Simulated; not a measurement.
# La2O: single-point calculation

- system: La2O (P4/mbm, 6 atoms in the cell)
- method: DFT, PBE, plane waves, PAW, no spin polarisation

The structure was made by a generator, so it may or may not be a known phase. Figures and captions count atoms from 1; the log counts them from 0 in places.

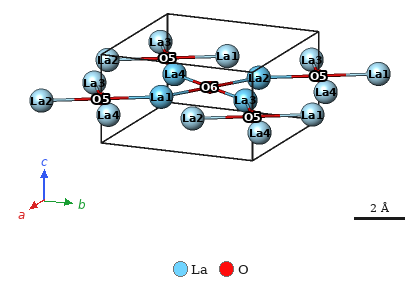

*The structure (ball-and-stick view of the cell of the calculation, seen slightly off an axis; neighbours outside the cell are drawn fainter; atoms are numbered from 1 in the order of the input). An atom can appear more than once, as a periodic image.*

### Results in brief

| quantity | value |
| --- | --- |
| outcome | converged |
| space group (tolerance 0.01 Å) | P4/mbm (127) |
| electrons treated | 56 |
| free energy | −26139.2833 eV |
| Fermi energy | 10.334 eV |
| gap on the k-point mesh | none (metallic) |
| pressure | −0.01 GPa |
| largest force (length of the vector) | 0.001 eV/Å |
| hardware | 1 thread of Arm Neoverse N1, 54 GiB of memory available, shared host |
| wall time | 1.7 min |
| peak memory | 0.6 GiB |

Settings chosen away from the usual ones: scf.n_extra_bands set to 32; scf.eigensolver.kind set to davidson.

### Input
```yaml
crystal:
  lattice:
    - [6.7074376318, 0.0, 0.0]
    - [0.0, 6.7074376318, 0.0]
    - [0.0, 0.0, 3.7328442099]
  atoms:
    - { symbol: La, position: [0.8154413304, 0.3154413304, 0.5] }
    - { symbol: La, position: [0.1845586696, 0.6845586696, 0.5] }
    - { symbol: La, position: [0.6845586696, 0.8154413304, 0.5] }
    - { symbol: La, position: [0.3154413304, 0.1845586696, 0.5] }
    - { symbol: O, position: [0.0, 0.0, 0.5] }
    - { symbol: O, position: [0.5, 0.5, 0.5] }
basis:
  ecutwfc: 420
kpoints:
  mp_grid: { grid: [6, 6, 10] }
hamiltonian:
  xc: pbe
scf:
  occupations: { method: gaussian, width: 0.1 }
  n_extra_bands: 32
  eigensolver: { kind: davidson }
output:
  forces: true
  eigenvalues: true
  stress: true
```

Launch command:
```bash
dft run input.yaml --threads 1 --pin off --max-ram 2560MiB --backend cpu --events-out ev --progress --plain --runs-dir out
```

### Output
```
scf.n_extra_bands = 32 over 28 filled bands (N_el = 56.0): the run solves 60 bands
Engine: dft, aarch64-unknown-linux-gnu
Pseudopotentials: kind: paw
Pseudopotential: La, paw, valence charge 11, recommended cutoff 420 eV (normal), La.paw
Pseudopotential: O, paw, valence charge 6, recommended cutoff 420 eV (normal), O.paw
Functional definition: PBE
  parameter kappa = 0.804
  parameter beta = 0.06672455060314922
  exchange = pbe_x(kappa = kappa, mu = beta*pi^2/3)
  correlation = pbe_c(beta = beta)
Crystal: 6 atoms, lattice volume = 167.940 Å³
Basis set: ecut = 420 eV, 3253 PW (Γ), exchange–correlation on 90×90×50 points (8 copies of the dense FFT grid, shifted against one another)
Bands: 60, of which v1, the nominal top of the filled ones, is band 28 counted from 1 (27 counted from 0)
Symmetry: 16 space group operations
Space group: P4/mbm (ITA 127), of the structure as read, at distance tolerance 5.5e-5 Å
k-points: 60 of 360
Non-local potential: La, projectors of the file, l = 0: 3, l = 1: 2, l = 2: 2, l = 3: 3
Non-local potential: O, projectors of the file, l = 0: 2, l = 1: 2, l = 2: 1
PAW form: soft (Blöchl's): semilocal exchange-correlation on the pseudo side does not see the compensation charge
PAW one-centre angular grid: La, 590 points (default); XC on 64 Gauss nodes
PAW one-centre angular grid: O, 110 points (default); XC on 64 Gauss nodes
Initial density: superposition of atomic densities (neutral atoms: chi_scale 0, normalization atom), corrected by the library's trained network
Initial wavefunctions: pseudopotential atomic-orbital guess
Functional: x = pbe(κ = 0.804, μ = 0.2195149727645171), c = pbe(β = 0.06672455060314922)
SCF iter   1: F=—  HF=-26139.285743 eV  |F-HF|=—  |Δ(HF+E_count)|=         —  Δρ=5.43e-3  dr2=5.80e-2  ethr=1.77e-3  ⟨swp⟩=5.2  Hψ=15819  notcnv=0
preconditioner: auto → Kerker (q_TF=auto, 2.272 Å⁻¹)  [metal: Δε(μ)=0.003 eV  Ē_g=12.563 eV  σ=0.100 eV  W_gap=0.02  n_scr=38 (ndim 8)  ℏωp=19.6 eV  f_vac=0.000  D(μ)=4.86/eV (n_scr^D=38)]
SCF iter   2: F=—  HF=-26139.285188 eV  |F-HF|=—  |Δ(HF+E_count)|=   5.55e-4  Δρ=3.26e-3  dr2=2.78e-2  ethr=1.04e-4  ⟨swp⟩=3.6  Hψ=7703  notcnv=0  defer=1
SCF iter   3: F=—  HF=-26139.284841 eV  |F-HF|=—  |Δ(HF+E_count)|=   3.47e-4  Δρ=2.30e-3  dr2=8.73e-3  ethr=4.96e-5  ⟨swp⟩=5.7  Hψ=6901  notcnv=0  defer=2
SCF iter   4: F=—  HF=-26139.283349 eV  |F-HF|=—  |Δ(HF+E_count)|=   1.49e-3  Δρ=6.11e-4  dr2=1.11e-3  ethr=1.56e-5  ⟨swp⟩=4.3  Hψ=6210  notcnv=0  defer=2
SCF iter   5: F=—  HF=-26139.283407 eV  |F-HF|=—  |Δ(HF+E_count)|=   5.76e-5  Δρ=3.98e-4  dr2=3.53e-4  ethr=1.99e-6  ⟨swp⟩=4.6  Hψ=6875  notcnv=0  defer=1
iter 6 solved again at ethr=2.80e-8 eV; its pass at ethr=6.30e-7 eV (dr2=1.57e-5 eV) is discarded
SCF iter   6: F=—  HF=-26139.283383 eV  |F-HF|=—  |Δ(HF+E_count)|=   2.42e-5  Δρ=1.03e-4  dr2=1.90e-5  ethr=2.80e-8  ⟨swp⟩=5.1  Hψ=14524  notcnv=0
eigensolver tolerance schedule calibrated: the retry pair's looser diagonalisation under-reported the residual by θ = 0.17 (0.13/decade); ethr = c·dr2/N_el runs at the constant in force after the calibration composes with the one it found (an armed cap, an earlier calibration), c = 6.0e-2
SCF iter   7: F=—  HF=-26139.283315 eV  |F-HF|=—  |Δ(HF+E_count)|=   6.80e-5  Δρ=3.16e-5  dr2=1.83e-6  ethr=2.04e-8  ⟨swp⟩=3.0  Hψ=5827  notcnv=0
SCF iter   8: F=—  HF=-26139.283315 eV  |F-HF|=—  |Δ(HF+E_count)|=   5.32e-7  Δρ=6.47e-6  dr2=1.02e-7  ethr=1.96e-9  ⟨swp⟩=5.0  Hψ=6601  notcnv=0
SCF iter   9: F=-26139.283315 eV  HF=-26139.283315 eV  |F-HF|=8.51e-9  |Δ(HF+E_count)|=   6.41e-8  Δρ=2.67e-6  dr2=1.40e-8  ethr=1.09e-10  ⟨swp⟩=5.0  Hψ=7999  notcnv=0
SCF 1 converged in 9 iterations: F = -26139.283315 eV  dr2 = 1.40e-8
  Residual-converged pass: ⟨swp⟩=3.1  Hψ=6236  notcnv=0  max |occ|·‖R‖ = 6.6e-6 eV (tolerance 6.7e-6 eV)  dr2=1.30e-8  dr2_onsite=5.02e-10  max |Δocc| = 2.8e-8
  greatest PAW one-centre occupation: 0.972 electrons in one spin orbital (limit 2), on the La atom at site 1 (counted from 0), in its partial waves of l = 0
```

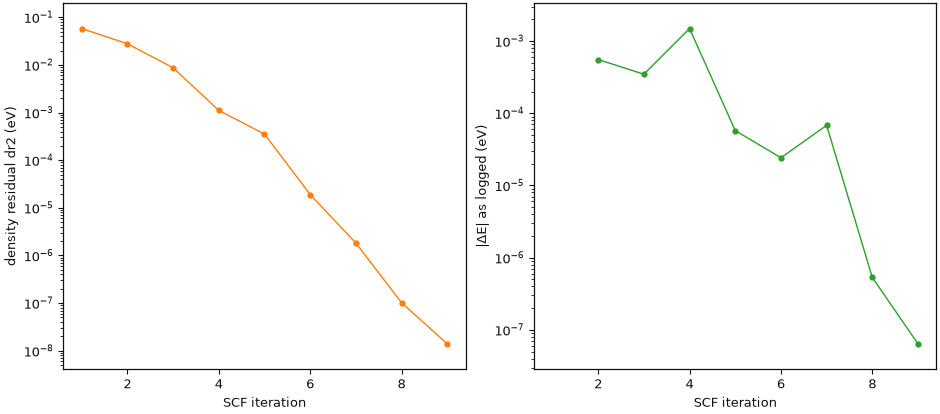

*Convergence of the self-consistent field: density residual dr2 and size of the energy change against the SCF iteration.*

The residual falls at every step.

```
SCF converged after 9 iterations
Free energy (F): -26139.283315 eV
Harris-Foulkes:  -26139.283315 eV  (|F-HF|=8.51e-9)
Internal energy: -26139.258996 eV  (E = F + TS)
E sigma→0 (E₀):  -26139.271155 eV
Entropy (-TS):   -0.024320 eV (-4.053 meV/atom)
Fermi energy:    10.333726 eV
--- Per-component energies (eV) ---
  E_band       = -210.456246
  E_kinetic    = 1121.301529
  E_local      = -2400.817404  (includes V_loc(G=0)·N_el)
  E_nonlocal   = 477.545291
  E_hartree    = 847.476383
  E_xc         = -705.376448
  E_vxc        = -779.150191  (∫ρ·V_xc dr)
  E_paw        = -21980.969610  (= ΣΔE_a)
  E_vpaw       = -324.288758  (= ΣTr[D̂ρ^β])
  E_aug_tail   = 0.004772  (compensation charges beyond the density's cutoff)
  E_ewald      = -3498.423508
  E_smearing   = -0.024320  (= −TS)
  E_closure    = -0.000000  (closes the sum)
  Σ components = -26139.283315   (vs F -26139.283315, Δ=0.00e0)
--- Forces (eV/Å), atoms counted from 1 ---
  atom   1  La     0.00073669     0.00073669     0.00000000
  atom   2  La    -0.00073669    -0.00073669     0.00000000
  atom   3  La    -0.00073669     0.00073669     0.00000000
  atom   4  La     0.00073669    -0.00073669     0.00000000
  atom   5  O     -0.00000000     0.00000000     0.00000000
  atom   6  O      0.00000000    -0.00000000     0.00000000
  max |Σ_I F_I| component: 6.94e-17 eV/Å
--- Stress (GPa, compression-positive) ---
       -0.028980       0.000000       0.000000
        0.000000      -0.028980       0.000000
        0.000000       0.000000       0.023914
  P = ⅓ Tr σ = -0.0113 GPa (-0.113 kbar)
--- Band table (eV; the first three rows and the last of 60) ---
  k-point 0: bands = ["-22.6832", "-22.4355", "-22.4355", "-22.3437", "-9.8151", "-8.3693", "-7.2240", "-6.9151", "-6.9151", "-6.0223", "-5.7956", "-5.7956", "-5.7183", "-5.6811", "-5.5383", "-5.5300", "-5.5300", "-4.4330", "5.0892", "5.0892", "6.5722", "6.8966", "6.8966", "7.0028", "7.8188", "9.3821", "9.9952", "9.9952", "10.5946", "10.7357", "10.8097", "10.8097", "11.3928", "11.7003", "11.7314", "11.8459", "11.9836", "11.9836", "12.0654", "12.0702", "12.0702", "12.1348", "12.2106", "12.2106", "12.2278", "12.3112", "12.3112", "12.3157", "12.3438", "12.3481", "12.3481", "12.3775", "12.4888", "12.5720", "12.5720", "12.5798", "12.6161", "12.6857", "12.8520", "12.9529"]
  k-point 1: bands = ["-22.6766", "-22.4292", "-22.4292", "-22.3376", "-9.8079", "-8.3644", "-7.2130", "-6.9059", "-6.9059", "-6.1065", "-5.8701", "-5.8701", "-5.7899", "-5.6745", "-5.5323", "-5.5240", "-5.5240", "-4.4282", "5.0997", "5.0997", "6.4475", "6.8993", "6.9018", "6.9018", "8.0566", "9.5228", "10.1828", "10.1828", "10.4808", "10.7632", "10.8967", "10.8967", "11.3284", "11.4199", "11.6930", "11.6930", "11.7338", "12.0005", "12.0677", "12.1430", "12.1430", "12.1583", "12.1938", "12.1938", "12.2103", "12.3329", "12.3342", "12.3411", "12.3411", "12.3817", "12.3817", "12.3896", "12.4881", "12.5763", "12.5936", "12.5936", "12.6107", "12.6973", "12.8599", "13.0396"]
  k-point 2: bands = ["-22.6591", "-22.4128", "-22.4128", "-22.3215", "-9.7889", "-8.3513", "-7.1837", "-6.8816", "-6.8816", "-6.3189", "-6.0593", "-6.0593", "-5.9721", "-5.6571", "-5.5166", "-5.5083", "-5.5083", "-4.4157", "5.1278", "5.1278", "6.1430", "6.6911", "6.9153", "6.9153", "8.5485", "9.7332", "10.0100", "10.3750", "10.3750", "10.8382", "11.1442", "11.1442", "11.4535", "11.4835", "11.4835", "11.7591", "11.8161", "11.8561", "12.1309", "12.1375", "12.1375", "12.1672", "12.1672", "12.1675", "12.1894", "12.3126", "12.3781", "12.3889", "12.3889", "12.4206", "12.4341", "12.4341", "12.4844", "12.5676", "12.6043", "12.7068", "12.7068", "12.8804", "12.9446", "12.9446"]
  k-point 59: bands = ["-22.4385", "-22.4385", "-22.3820", "-22.3820", "-9.1254", "-9.1254", "-6.6149", "-6.6149", "-6.5376", "-6.5376", "-6.5245", "-6.5245", "-6.3631", "-6.3631", "-5.8013", "-5.8013", "-4.9027", "-4.9027", "5.4020", "5.4020", "5.8242", "5.8242", "6.8745", "6.8745", "9.4108", "9.4108", "10.5801", "10.5801", "10.9022", "10.9022", "11.0976", "11.0976", "11.1575", "11.1575", "11.8216", "11.8216", "12.0437", "12.0437", "12.1706", "12.1706", "12.1854", "12.1854", "12.2152", "12.2152", "12.3062", "12.3062", "12.4668", "12.4668", "12.5172", "12.5172", "12.5678", "12.5678", "12.5867", "12.5867", "12.6505", "12.6505", "12.6662", "12.6662", "12.7263", "12.7263"]
```

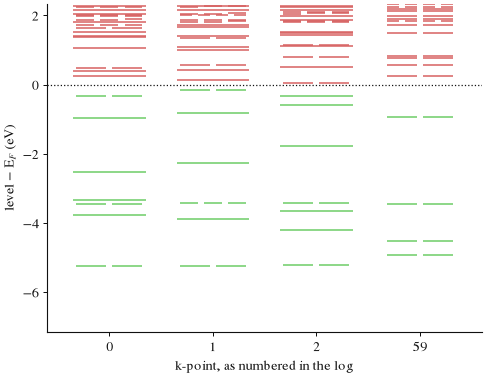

*Kohn–Sham levels near the Fermi level (dotted) at the few k-points that the log prints; levels within 0.02 eV of each other stand side by side.*

The system is metallic on the full mesh.
